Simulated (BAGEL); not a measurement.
# One shape, several levels: C2H6Al+ (SMILES [CH3][Al+][CH3])

We compute a comparison of 4 runs (B3LYP/6-31G*, B3LYP/cc-pVDZ, PBE0/cc-pVDZ, RI-MP2/cc-pVDZ) of C2H6Al+. 

Program for the calculation: BAGEL 1.2.2.

### 1 The system as given

The species is C2H6Al+ (9 atoms), meant as a singlet with charge +1. SMILES: `[CH3][Al+][CH3]`. The shape comes from GFN2-xTB, which is rough for such elements, and wasn't checked as a minimum.

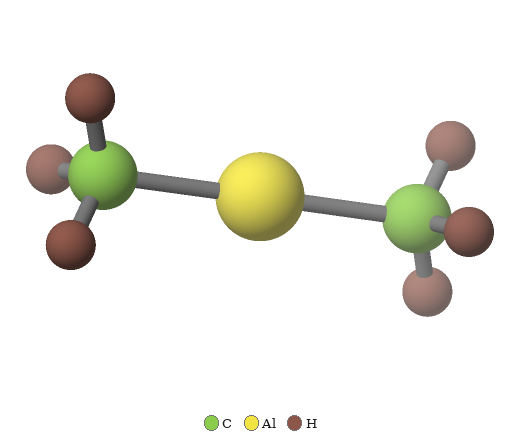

The structure, seen from a chosen angle (carbon green, aluminium yellow, hydrogen brown).

### 2 A single-point energy at B3LYP/6-31G(d) (density fitting with qzvpp-jkfit, spherical functions) (run 1)

Contents of calc.json:

```json
{ "bagel": [

{
  "title": "molecule",
  "basis": "6-31gs.json",
  "df_basis": "qzvpp-jkfit",
  "angstrom": true,
  "geometry": [
    { "atom": "C", "xyz": [   -0.941550,    1.347850,   -1.068930 ] },
    { "atom": "Al", "xyz": [   -0.004230,    0.001760,    0.006320 ] },
    { "atom": "C", "xyz": [    0.939420,   -1.347420,    1.071890 ] },
    { "atom": "H", "xyz": [   -1.889880,    0.953690,   -1.469360 ] },
    { "atom": "H", "xyz": [   -0.326200,    1.667250,   -1.925790 ] },
    { "atom": "H", "xyz": [   -1.178490,    2.246590,   -0.476510 ] },
    { "atom": "H", "xyz": [    1.248000,   -2.200620,    0.446120 ] },
    { "atom": "H", "xyz": [    0.304980,   -1.741360,    1.882450 ] },
    { "atom": "H", "xyz": [    1.847950,   -0.927740,    1.533820 ] }
  ]
},
{ "title": "ks", "xc_func": "b3lyp", "charge": 1 },
{ "title": "print", "file": "orbitals.molden", "orbitals": true }

]}
```

The basis set 6-31G* is read from a file made from the Basis Set Exchange's data (not shown).

Run with:

```
BAGEL_NUM_THREADS=1 BAGEL calc.json > calc.out
```

The log of the run:

```text
* using 1 threads per process

  ===============================================================
  ===============================================================

  *** Geometry ***

  { "atom" : "C", "xyz" : [     -1.779272,      2.547067,     -2.019985 ] },
  { "atom" : "Al", "xyz" : [     -0.007994,      0.003326,      0.011943 ] },
  { "atom" : "C", "xyz" : [      1.775247,     -2.546255,      2.025579 ] },
  { "atom" : "H", "xyz" : [     -3.571356,      1.802213,     -2.776688 ] },
  { "atom" : "H", "xyz" : [     -0.616429,      3.150646,     -3.639216 ] },
  { "atom" : "H", "xyz" : [     -2.227023,      4.245440,     -0.900473 ] },
  { "atom" : "H", "xyz" : [      2.358378,     -4.158569,      0.843045 ] },
  { "atom" : "H", "xyz" : [      0.576329,     -3.290693,      3.557315 ] },
  { "atom" : "H", "xyz" : [      3.492119,     -1.753175,      2.898500 ] },

  Number of auxiliary basis functions:      386

  Since a DF basis is specified, we compute 2- and 3-index integrals:
    o Being stored without compression. Storage requirement is 0.010 GB

  Number of basis functions:       58
  Number of electrons      :       31

    * METHOD: MOLECULE                             0.20

  *** Kohn-Sham DFT ***

    * Removing 14671 points whose weight is below 1.00e-10
    * Grid points: 119483

  === Nuclear Repulsion ===
    87.2971896530

       - DIIS with orbital gradients will be used.

  === KS iteration (b3lyp / 6-31gs.json) ===
      0       -307.57609944          0.14739406           0.36
      1       -315.25666507          0.10373226           0.35
      2       -317.93398385          0.12244082           0.35
      3       -321.73673185          0.02877288           0.35
      4       -321.89493187          0.01903089           0.35
      5       -321.99367639          0.00231475           0.34
      6       -321.99472288          0.00024053           0.34
      7       -321.99474195          0.00002068           0.34
      8       -321.99474192          0.00002440           0.34
      9       -321.99474208          0.00000171           0.35
     10       -321.99474208          0.00000037           0.35
     11       -321.99474208          0.00000011           0.35
     12       -321.99474208          0.00000001           0.35
     13       -321.99474208          0.00000000           0.35
    * SCF iteration converged.

    * Permanent dipole moment:
           (    0.000538,    -0.000928,    -0.001885) a.u.

    * METHOD: KS                                   5.59

    * METHOD: PRINT                                0.02

  ===============================================================
```

It took 6 s on 1 thread of Arm Neoverse N1, shared host; peak memory 0.33 GiB.

### 3 A single-point energy at B3LYP/cc-pVDZ (density fitting with qzvpp-jkfit) (run 2)

Contents of calc.json:

```json
{ "bagel": [

{
  "title": "molecule",
  "basis": "cc-pvdz.json",
  "df_basis": "qzvpp-jkfit",
  "angstrom": "true",
  "geometry": [
    { "atom": "C", "xyz": [      -0.941550,       1.347850,      -1.068930 ] },
    { "atom": "Al", "xyz": [      -0.004230,       0.001760,       0.006320 ] },
    { "atom": "C", "xyz": [       0.939420,      -1.347420,       1.071890 ] },
    { "atom": "H", "xyz": [      -1.889880,       0.953690,      -1.469360 ] },
    { "atom": "H", "xyz": [      -0.326200,       1.667250,      -1.925790 ] },
    { "atom": "H", "xyz": [      -1.178490,       2.246590,      -0.476510 ] },
    { "atom": "H", "xyz": [       1.248000,      -2.200620,       0.446120 ] },
    { "atom": "H", "xyz": [       0.304980,      -1.741360,       1.882450 ] },
    { "atom": "H", "xyz": [       1.847950,      -0.927740,       1.533820 ] }
  ]
},

{ "title": "ks", "xc_func": "b3lyp", "charge": 1 },

{ "title": "print", "file": "orbitals.molden", "orbitals": "true" }

]}
```

The basis set cc-pVDZ is read from a file made from the Basis Set Exchange's data (not shown).

Run with:

```
BAGEL_NUM_THREADS=1 BAGEL calc.json > calc.out
```

The log of the run:

```text
* using 1 threads per process

  ===============================================================
  ===============================================================

  *** Geometry ***

  { "atom" : "C", "xyz" : [     -1.779272,      2.547067,     -2.019985 ] },
  { "atom" : "Al", "xyz" : [     -0.007994,      0.003326,      0.011943 ] },
  { "atom" : "C", "xyz" : [      1.775247,     -2.546255,      2.025579 ] },
  { "atom" : "H", "xyz" : [     -3.571356,      1.802213,     -2.776688 ] },
  { "atom" : "H", "xyz" : [     -0.616429,      3.150646,     -3.639216 ] },
  { "atom" : "H", "xyz" : [     -2.227023,      4.245440,     -0.900473 ] },
  { "atom" : "H", "xyz" : [      2.358378,     -4.158569,      0.843045 ] },
  { "atom" : "H", "xyz" : [      0.576329,     -3.290693,      3.557315 ] },
  { "atom" : "H", "xyz" : [      3.492119,     -1.753175,      2.898500 ] },

  Number of auxiliary basis functions:      386

  Since a DF basis is specified, we compute 2- and 3-index integrals:
    o Being stored without compression. Storage requirement is 0.018 GB

  Number of basis functions:       76
  Number of electrons      :       31

    * METHOD: MOLECULE                             0.23

  *** Kohn-Sham DFT ***

    * Removing 14671 points whose weight is below 1.00e-10
    * Grid points: 119483

  === Nuclear Repulsion ===
    87.2971896530

       - DIIS with orbital gradients will be used.

  === KS iteration (b3lyp / cc-pvdz.json) ===
      0       -307.29202174          0.08855290           0.44
      1       -314.25321232          0.11482038           0.43
      2       -317.64336265          0.08765059           0.43
      3       -321.90284131          0.01122483           0.43
      4       -321.94518096          0.01257465           0.43
      5       -322.00916561          0.00170953           0.43
      6       -322.01053027          0.00036221           0.43
      7       -322.01058090          0.00004620           0.43
      8       -322.01058142          0.00003190           0.43
      9       -322.01058181          0.00000661           0.43
     10       -322.01058183          0.00000043           0.43
     11       -322.01058183          0.00000004           0.43
     12       -322.01058183          0.00000001           0.43
     13       -322.01058183          0.00000000           0.43
    * SCF iteration converged.

    * Permanent dipole moment:
           (    0.000581,    -0.000898,    -0.002002) a.u.

    * METHOD: KS                                   7.02

    * METHOD: PRINT                                0.03

  ===============================================================
```

It took 7.5 s on 1 thread of Arm Neoverse N1, shared host; peak memory 0.41 GiB.

Run 3 isn't shown in full; the table further down has it.

### 4 The energy at RI-MP2/cc-pVDZ (density fitting with qzvpp-jkfit) (run 4)

Contents of mp2.json:

```json
{ "bagel": [

{
  "title": "molecule",
  "basis": "cc-pvdz.json",
  "df_basis": "qzvpp-jkfit",
  "angstrom": true,
  "geometry": [
    { "atom": "C", "xyz": [   -0.941550,    1.347850,   -1.068930 ] },
    { "atom": "Al", "xyz": [   -0.004230,    0.001760,    0.006320 ] },
    { "atom": "C", "xyz": [    0.939420,   -1.347420,    1.071890 ] },
    { "atom": "H", "xyz": [   -1.889880,    0.953690,   -1.469360 ] },
    { "atom": "H", "xyz": [   -0.326200,    1.667250,   -1.925790 ] },
    { "atom": "H", "xyz": [   -1.178490,    2.246590,   -0.476510 ] },
    { "atom": "H", "xyz": [    1.248000,   -2.200620,    0.446120 ] },
    { "atom": "H", "xyz": [    0.304980,   -1.741360,    1.882450 ] },
    { "atom": "H", "xyz": [    1.847950,   -0.927740,    1.533820 ] }
  ]
},
{ "title": "hf", "charge": 1 },
{ "title": "mp2", "charge": 1, "ncore": 7 }

]}
```

The basis set cc-pVDZ is read from a file made from the Basis Set Exchange's data (not shown).

Run with:

```
BAGEL_NUM_THREADS=1 BAGEL mp2.json > mp2.out
```

The log of the run:

```text
* using 1 threads per process

  ===============================================================
  ===============================================================

  *** Geometry ***

  { "atom" : "C", "xyz" : [     -1.779272,      2.547067,     -2.019985 ] },
  { "atom" : "Al", "xyz" : [     -0.007994,      0.003326,      0.011943 ] },
  { "atom" : "C", "xyz" : [      1.775247,     -2.546255,      2.025579 ] },
  { "atom" : "H", "xyz" : [     -3.571356,      1.802213,     -2.776688 ] },
  { "atom" : "H", "xyz" : [     -0.616429,      3.150646,     -3.639216 ] },
  { "atom" : "H", "xyz" : [     -2.227023,      4.245440,     -0.900473 ] },
  { "atom" : "H", "xyz" : [      2.358378,     -4.158569,      0.843045 ] },
  { "atom" : "H", "xyz" : [      0.576329,     -3.290693,      3.557315 ] },
  { "atom" : "H", "xyz" : [      3.492119,     -1.753175,      2.898500 ] },

  Number of auxiliary basis functions:      386

  Since a DF basis is specified, we compute 2- and 3-index integrals:
    o Being stored without compression. Storage requirement is 0.018 GB

  Number of basis functions:       76
  Number of electrons      :       31

    * METHOD: MOLECULE                             0.23

  *** RHF ***

  === Nuclear Repulsion ===
    87.2971896530

      * DIIS with orbital gradients will be used.

  === RHF iteration (cc-pvdz.json) ===
      0       -320.77129979          0.01505588           0.04
      1       -320.88772318          0.00683883           0.04
      2       -320.90723627          0.00131361           0.04
      3       -320.90844679          0.00014282           0.04
      4       -320.90846049          0.00003409           0.04
      5       -320.90846179          0.00000963           0.04
      6       -320.90846185          0.00000239           0.04
      7       -320.90846186          0.00000031           0.04
      8       -320.90846186          0.00000006           0.04
      9       -320.90846186          0.00000001           0.04
    * SCF iteration converged.

    * Permanent dipole moment:
           (    0.001383,    -0.001321,    -0.003252) a.u.

    * METHOD: HF                                   0.58

  *** RHF ***

  === Nuclear Repulsion ===
    87.2971896530

      * DIIS with orbital gradients will be used.

  === RHF iteration (cc-pvdz.json) ===
      0       -320.90846186          0.00000000           0.04
    * SCF iteration converged.

    * Permanent dipole moment:
           (    0.001383,    -0.001321,    -0.003252) a.u.

  === DF-MP2 calculation ===

    * freezing 7 orbitals
    * 3-index integral transformation done
    * assembly done

      MP2 correlation energy:   -0.3391334425      0.02

      MP2 total energy:       -321.2475952991

    * METHOD: MP2                                  0.13

  ===============================================================
```

Wall time 1.1 s (1 thread of Arm Neoverse N1, shared host); peak memory 0.088 GiB.

### 5 Overview of the runs

```
run                                                                 level  frozen core orbitals  energy (Eh)  HOMO energy (eV)  LUMO energy (eV)  HOMO–LUMO gap (eV)  wall time
  1  B3LYP/6-31G* (density fitting with qzvpp-jkfit, spherical functions)                     –  -321.994742            -13.76             -6.84                6.92        6 s
  2                      B3LYP/cc-pVDZ (density fitting with qzvpp-jkfit)                     –  -322.010582            -13.80             -6.84                6.96      7.5 s
  3                       PBE0/cc-pVDZ (density fitting with qzvpp-jkfit)                     –  -321.770915            -14.05             -6.60                7.45      7.2 s
  4                     RI-MP2/cc-pVDZ (density fitting with qzvpp-jkfit)                     7  -321.247595                 –                 –                   –      1.1 s
```

### 6 Outcome

| quantity | value |
| --- | --- |
| run 4: total energy | -321.24760 Eh |
| run 4: correlation energy (7 core orbitals frozen) | -339.1 mEh |

Over runs 1, 2, 3 the HOMO–LUMO gap runs from 6.92 eV (B3LYP/6-31G*) to 7.45 eV (PBE0/cc-pVDZ). The two ends differ in method and basis. Totals of different functionals can't be ranked against each other. All runs together took 22 s, the longest 7.5 s.
